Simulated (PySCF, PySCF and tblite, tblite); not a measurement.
**isopropyl formate (C₄H₈O₂): a path driven as rotation about a bond, and NMR exchange**

How fast is rotation about a bond in isopropyl formate (C₄H₈O₂) (`CC(C)OC=O`), and when do the exchanging lines merge?

Programs: PySCF 2.14.0 with density-fitted response routines of our own, and tblite 0.8.0. All values are computed, except where a source is named. Atoms count from 0 throughout.

### 1 The molecule as given

14 atoms, charge 0, multiplicity 1; geometry from: force field or distance geometry start.

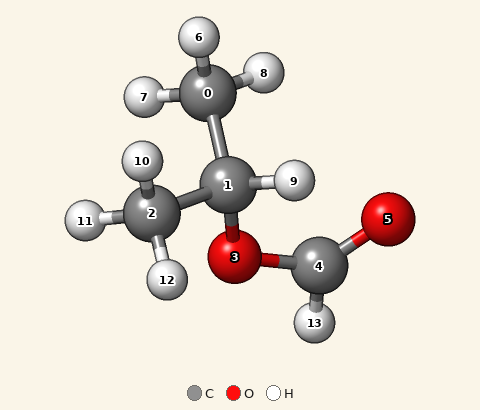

The starting geometry (carbon grey, oxygen red, hydrogen white), atoms numbered.

### 2 GFN2-xTB relaxation, start minimum

Job settings and geometry (Å):

```
{"job": {"xc": "GFN2-xTB", "basis": "xTB", "kind": "relax"}, "charge": 0, "multiplicity": 1}
C     -1.042900     0.929500     0.191700
C     -0.143000    -0.282300     0.123900
C     -0.514200    -1.197000    -1.025800
O      1.218900     0.144900    -0.098000
C      1.916200     0.496300     1.023200
O      1.510600     0.500200     2.165100
H     -2.097700     0.640500     0.309600
H     -0.952500     1.540200    -0.713200
H     -0.774200     1.580800     1.030400
H     -0.215800    -0.865600     1.067600
H     -1.553200    -1.559300    -0.928500
H     -0.433700    -0.671200    -1.984400
H      0.144300    -2.055100    -1.067600
H      2.936600     0.797700     0.710400
```

Launch:

```sh
> OMP_NUM_THREADS=1 python ens_run.py task.json out
```

The driver reads the study from task.json and runs its stages one after another.

Log:

```text
step      E/eV     max force
  0    -565.36435    2.028
  1    -565.44262    1.321
  2    -565.44925    1.110
  3    -565.45966    0.170
  4    -565.46188    0.129
  5    -565.46445    0.157
  6    -565.46530    0.081
  7    -565.46597    0.055
  8    -565.46635    0.066
  9    -565.46660    0.052
 10    -565.46675    0.031
 11    -565.46687    0.035
 12    -565.46696    0.039
 13    -565.46703    0.025
 14    -565.46709    0.018
 15    -565.46714    0.017
 16    -565.46717    0.018
 17    -565.46720    0.016
 18    -565.46724    0.021
 19    -565.46727    0.021
 20    -565.46730    0.015
 21    -565.46733    0.011
 22    -565.46735    0.012
 23    -565.46737    0.017
 24    -565.46740    0.018
 25    -565.46742    0.011
 26    -565.46744    0.011
 27    -565.46745    0.009
 28    -565.46746    0.009
 29    -565.46747    0.009
 30    -565.46748    0.008
 31    -565.46749    0.007
 32    -565.46749    0.007
 33    -565.46750    0.006
 34    -565.46750    0.008
 35    -565.46751    0.010
 36    -565.46752    0.011
 37    -565.46754    0.011
 38    -565.46755    0.010
 39    -565.46756    0.008
 40    -565.46757    0.011
 41    -565.46758    0.012
 42    -565.46759    0.009
 43    -565.46761    0.008
 44    -565.46762    0.007
 45    -565.46763    0.010
 46    -565.46764    0.011
 47    -565.46765    0.008
 48    -565.46765    0.006
 49    -565.46766    0.008
 50    -565.46767    0.009
 51    -565.46768    0.009
 52    -565.46769    0.010
 53    -565.46770    0.012
 54    -565.46772    0.012
 55    -565.46773    0.011
 56    -565.46774    0.009
 57    -565.46775    0.007
 58    -565.46776    0.008
 59    -565.46776    0.007
 60    -565.46777    0.005
 61    -565.46777    0.002
```

The energy fell by 0.103 eV, and the atoms moved 0.04 Å (root mean square).

### 3 Relaxed scan, rotation

Job settings and geometry (Å):

```
{"job": {"xc": "GFN2-xTB", "basis": "xTB", "coordinate": [["t", [5, 4, 3, 1], 0.5], ["t", [13, 4, 3, 1], 0.5]], "kind": "drive"}, "charge": 0, "multiplicity": 1}
C     -1.067307     0.953563     0.182403
C     -0.158786    -0.269207     0.127098
C     -0.503665    -1.194540    -1.030031
O      1.208363     0.156569    -0.062461
C      1.904109     0.466663     1.009893
O      1.537665     0.434287     2.148154
H     -2.098648     0.639621     0.314579
H     -0.983626     1.522614    -0.740656
H     -0.786024     1.590517     1.017622
H     -0.209009    -0.806977     1.082688
H     -1.515747    -1.570109    -0.911058
H     -0.432158    -0.653952    -1.970189
H      0.184036    -2.035544    -1.059620
H      2.920118     0.766022     0.695826
```

Log:

```text
point  coordinate     E/eV
  0    104.400     -565.42908
  1    118.800     -565.32361
  2    133.600     -565.16911
  3    148.600     -564.99557
  4    164.100     -564.84855
  5    179.800     -564.77101
  6    195.500     -564.78661
  7    210.900     -564.87284
  8    225.900     -564.97343
  9    241.100     -565.11993
 10    255.600     -565.21653
 11    270.200     -565.25459
```

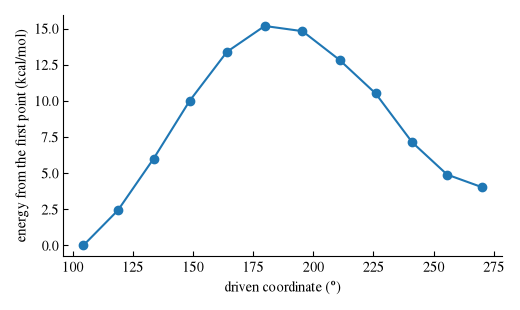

Energy along the scan.

### 4 Nudged elastic band, leg 1

Changed since step 3:

```diff
@@ -1,2 +1,2 @@
-{"job": {"xc": "GFN2-xTB", "basis": "xTB", "coordinate": [["t", [5, 4, 3, 1], 0.5], ["t", [13, 4, 3, 1], 0.5]], "kind": "drive"}, "charge": 0, "multiplicity": 1}
+{"job": {"xc": "GFN2-xTB", "basis": "xTB", "kind": "neb"}, "charge": 0, "multiplicity": 1}
 C     -1.067307     0.953563     0.182403
```

Log:

```text
image   E - E0 / eV
  0       0.0000
  1       0.2646
  2       0.7012
  3       0.4234
  4       0.2976
  5       0.2203
  6       0.2079
```

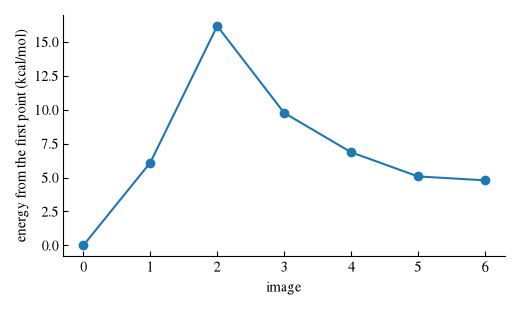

Energy along the band.

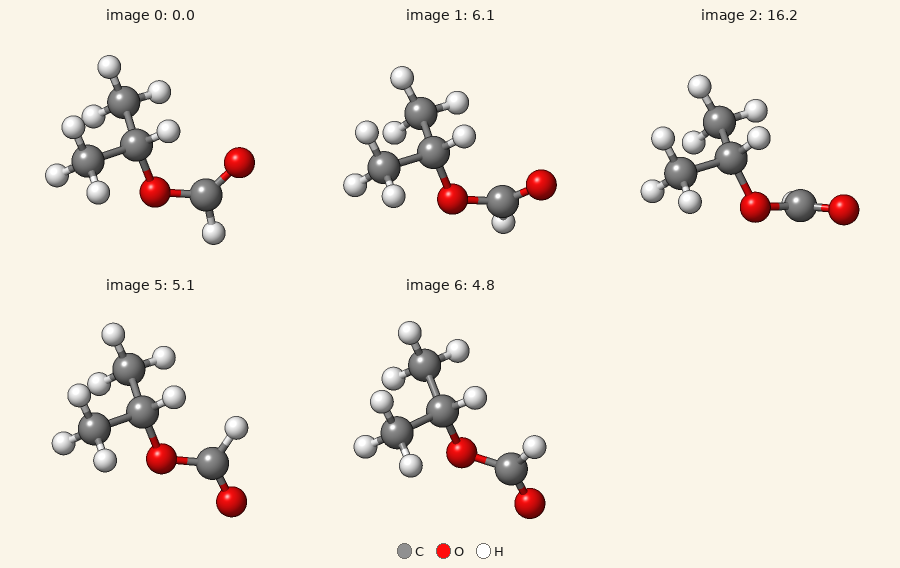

Images along the band, with energies in kcal/mol.

### 5 Saddle search, leg 1

Job settings and geometry (Å):

```
{"job": {"xc": "GFN2-xTB", "basis": "xTB", "kind": "saddle"}, "charge": 0, "multiplicity": 1}
C     -0.896955     0.978883     0.078367
C     -0.196228    -0.376919     0.111189
C     -0.576122    -1.236041    -1.086104
O      1.234156    -0.234775     0.063685
C      1.848768     0.511289     1.000616
O      2.347013     0.079215     1.990198
H     -1.972767     0.827420     0.068697
H     -0.611748     1.527167    -0.816691
H     -0.638942     1.572504     0.953007
H     -0.451933    -0.900981     1.044912
H     -1.631327    -1.488972    -1.040812
H     -0.376485    -0.695939    -2.007702
H      0.010927    -2.149708    -1.085347
H      1.911644     1.586856     0.725985
```

Log:

```text
step      E/eV     max force
  0    -564.76656   0.0163
  1    -564.76822   0.3068
  2    -564.76793   0.0776
  3    -564.76717   0.0109
  4    -564.76798   0.0296
  5    -564.76749   0.0097
  6    -564.76794   0.0090
  7    -564.76844   0.0180
  8    -564.76877   0.0224
  9    -564.76897   0.0295
 10    -564.76911   0.0254
 11    -564.76921   0.0192
 12    -564.76922   0.0041
 13    -564.76922   0.0000
lowest wavenumbers (cm-1): -254.6 52.9 176.9 210.7 224.8 330.6
```

Point group C1; 1 imaginary mode, 255i cm⁻¹, carried by H13, O5, O3, C4. Steps downhill from it reached both ends.

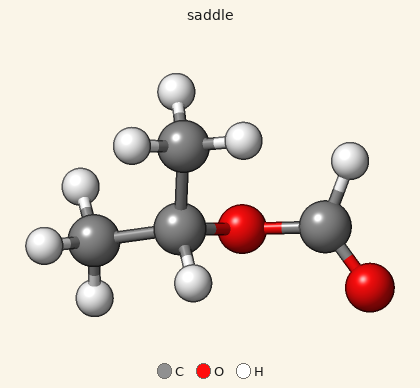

The saddle point.

### 6 Shieldings, start: PBE0/pcSseg-1

Job settings and geometry (Å):

```
{"job": {"kind": "nmr", "xc": "PBE0", "basis": "pcSseg-1", "pop": false}, "charge": 0, "multiplicity": 1}
C     -1.067307     0.953563     0.182403
C     -0.158786    -0.269207     0.127098
C     -0.503665    -1.194540    -1.030031
O      1.208363     0.156569    -0.062461
C      1.904109     0.466663     1.009893
O      1.537665     0.434287     2.148154
H     -2.098648     0.639621     0.314579
H     -0.983626     1.522614    -0.740656
H     -0.786024     1.590517     1.017622
H     -0.209009    -0.806977     1.082688
H     -1.515747    -1.570109    -0.911058
H     -0.432158    -0.653952    -1.970189
H      0.184036    -2.035544    -1.059620
H      2.920118     0.766022     0.695826
```

Log:

```text
coarse grid: 11480 points
cycle   1  E = -307.1140771521  dE =  8.152e-01  |g| = 8.741e-01  |ddm| = 3.110e+00
cycle   2  E = -306.8206838108  dE =  2.934e-01  |g| = 1.532e+00  |ddm| = 1.435e+00
cycle   3  E = -307.2458721948  dE = -4.252e-01  |g| = 2.714e-01  |ddm| = 1.040e+00
cycle   4  E = -307.2590719672  dE = -1.320e-02  |g| = 7.810e-02  |ddm| = 2.038e-01
cycle   5  E = -307.2600068605  dE = -9.349e-04  |g| = 2.239e-02  |ddm| = 4.682e-02
cycle   6  E = -307.2601105087  dE = -1.036e-04  |g| = 4.339e-03  |ddm| = 1.505e-02
cycle   7  E = -307.2601143371  dE = -3.828e-06  |g| = 9.283e-04  |ddm| = 3.289e-03
final grid: 110224 points
cycle   8  E = -307.3175544298  dE = -2.053e-05  |g| = 1.333e-02  |ddm| = 2.381e-02
cycle   9  E = -307.3175164185  dE =  3.801e-05  |g| = 1.976e-02  |ddm| = 1.848e-02
cycle  10  E = -307.3175868968  dE = -7.048e-05  |g| = 2.299e-03  |ddm| = 1.130e-02
cycle  11  E = -307.3175878693  dE = -9.725e-07  |g| = 4.244e-04  |ddm| = 1.438e-03
cycle  12  E = -307.3175878972  dE = -2.785e-08  |g| = 1.561e-04  |ddm| = 3.410e-04
cycle  13  E = -307.3175879022  dE = -5.033e-09  |g| = 2.636e-05  |ddm| = 1.252e-04
cycle  14  E = -307.3175879023  dE = -1.424e-10  |g| = 8.162e-06  |ddm| = 2.690e-05
converged SCF energy = -307.3175879023

GIAO shielding tensors (ppm)
atom      isotropic    diamagn.    paramagn.     s11        s22        s33       span
  0 C      163.375     249.434     -86.059    144.657    158.373    187.095     42.438
  1 C      117.794     247.082    -129.288     78.873    117.592    156.917     78.045
  2 C      163.144     247.457     -84.313    146.314    156.466    186.652     40.339
  3 O       91.579     401.546    -309.967    -78.884    165.667    187.955    266.839
  4 C       21.782     246.377    -224.595    -80.517     69.364     76.500    157.016
  5 O     -102.738     402.369    -505.107   -390.654   -218.751    301.191    691.844
  6 H       30.738      30.754      -0.016     26.810     28.252     37.150     10.341
  7 H       30.622      31.043      -0.420     27.522     28.702     35.643      8.122
  8 H       29.855      31.180      -1.325     25.102     29.049     35.414     10.313
  9 H       26.443      33.237      -6.795     23.711     26.903     28.713      5.002
 10 H       30.619      29.950       0.669     26.572     28.420     36.864     10.292
 11 H       30.306      30.378      -0.072     27.145     28.545     35.227      8.082
 12 H       30.239      29.906       0.332     26.107     27.755     36.854     10.747
 13 H       23.602      26.513      -2.911     18.933     23.692     28.180      9.247
```

Run time: 12 s. Hardware: 1 thread of Arm Neoverse V2, shared host; peak memory 0.71 GiB.

In short: HOMO -8.13 eV, LUMO 0.34 eV; dipole 2.22 D.

[end of part 1 of 2]
